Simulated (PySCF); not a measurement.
**C3H9BClN (SMILES CB(Cl)N(C)C): density, localisation and related maps**

```yaml
atoms:
  - { symbol: C, position_ang: [2.2115, 0.1387, -0.2663] }
  - { symbol: B, position_ang: [0.7870, -0.5358, -0.2222] }
  - { symbol: Cl, position_ang: [0.6272, -2.2250, -0.5671] }
  - { symbol: N, position_ang: [-0.4007, 0.2489, 0.1073] }
  - { symbol: C, position_ang: [-1.0507, -0.0764, 1.3655] }
  - { symbol: C, position_ang: [-1.3637, 0.4283, -0.9661] }
  - { symbol: H, position_ang: [2.2158, 0.9641, -0.9764] }
  - { symbol: H, position_ang: [2.4466, 0.5832, 0.6995] }
  - { symbol: H, position_ang: [3.0161, -0.5417, -0.5311] }
  - { symbol: H, position_ang: [-1.7524, 0.7214, 1.6156] }
  - { symbol: H, position_ang: [-1.6009, -1.0282, 1.3276] }
  - { symbol: H, position_ang: [-0.2988, -0.1408, 2.1499] }
  - { symbol: H, position_ang: [-0.8384, 0.7293, -1.8707] }
  - { symbol: H, position_ang: [-1.9377, -0.4852, -1.1809] }
  - { symbol: H, position_ang: [-2.0610, 1.2193, -0.6845] }
```

Geometry: GFN2-xTB.

Computed with B3LYP/pcSseg-1, SCF density, in a chloroform solvent model, non-relativistic in PySCF.

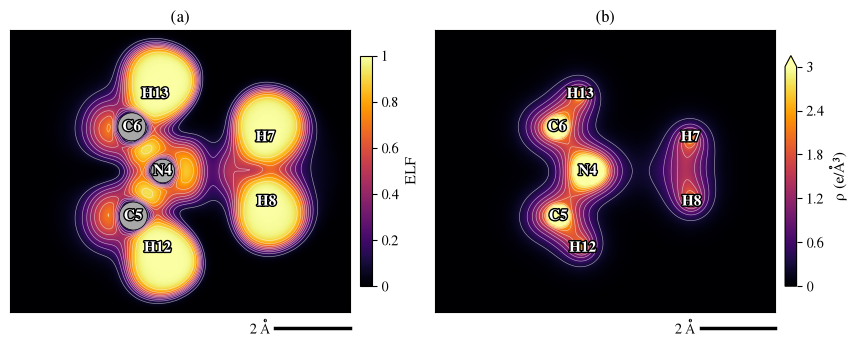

Figure 1. (a) electron localisation function; (b) electron density on the plane of atoms N4, C6 and H13. Grey discs cover the atomic cores in the ELF map.

Describe what can be read from this map.

- Atoms in the plane: N, C and H.
- C–N (1.45 Å): ρ is about 1.9 e/Å³ halfway; the ELF peaks at about 0.90 between the atoms: a shared electron pair.
- C–H (1.09 Å): ρ is about 2 e/Å³ halfway; the ELF climbs to about 1 towards the hydrogen, as it does in any bond to H: a covalent bond by its length.

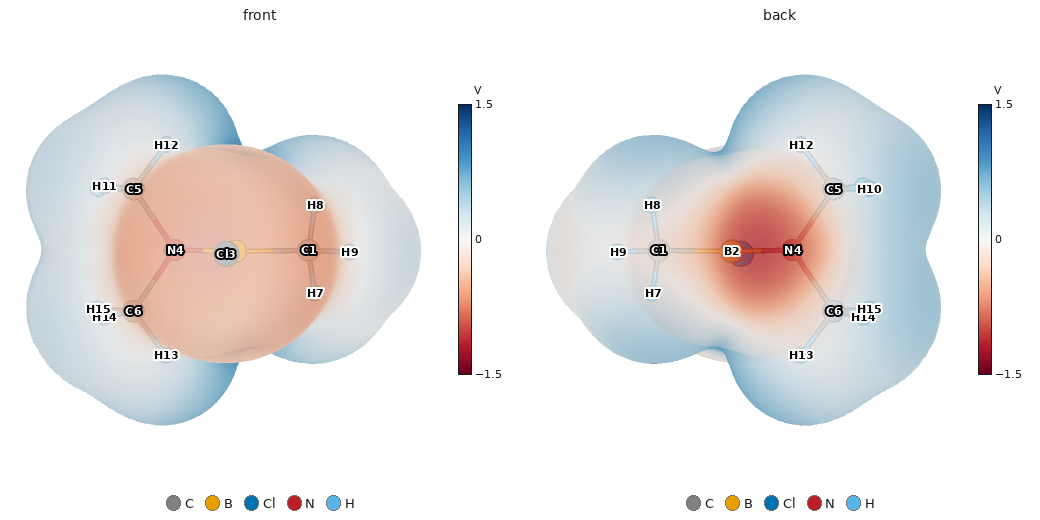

Figure 2. The molecular electrostatic potential painted on the density surface at 0.001 e/bohr³, seen from the front and from behind; the colour scale runs from red (negative) to blue (positive).

Where is the surface potential most negative and most positive?

The most negative region (about −1.1 V) lies over N4, the most positive (about +0.9 V) over B2. N4 is a likely acceptor of a hydrogen bond.

What dipole moment does the calculation give?

Its dipole moment is 1.31 D.

Time and hardware: the B3LYP/pcSseg-1 NMR shielding run behind this (15 atoms in its input) needed 17 s of wall time on one thread of Arm Neoverse V2, with a peak memory of 0.84 GiB. The host was shared, so the time is rough.
